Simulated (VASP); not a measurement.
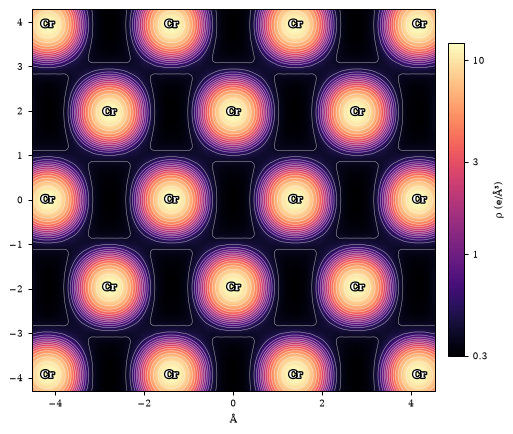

Figure 1: Cr. Valence charge density (pseudo) on the (011) plane of the conventional cell.

Space group Im-3m; a generated structure, not necessarily the stable one.

Level of theory: Kohn-Sham DFT of a periodic cell, LDA, VASP PAW LDA potentials, recommended (VASP 6.6.1).

Read the bonding off the picture.

Answer.
- The section cuts through Cr sites.
- Cr–Cr (2.41 Å): ρ is about 0.41 e/Å³ halfway.
- Between the atoms the lowest density in this plane is 0.3 e/Å³.

The VASP run behind this needed 13 s of wall time on one MPI rank of Intel Xeon 6975P-C (Granite Rapids). The command was `mpirun -np 1 vasp_std > vasp.out`. The host was shared with other jobs, which can slow a run.
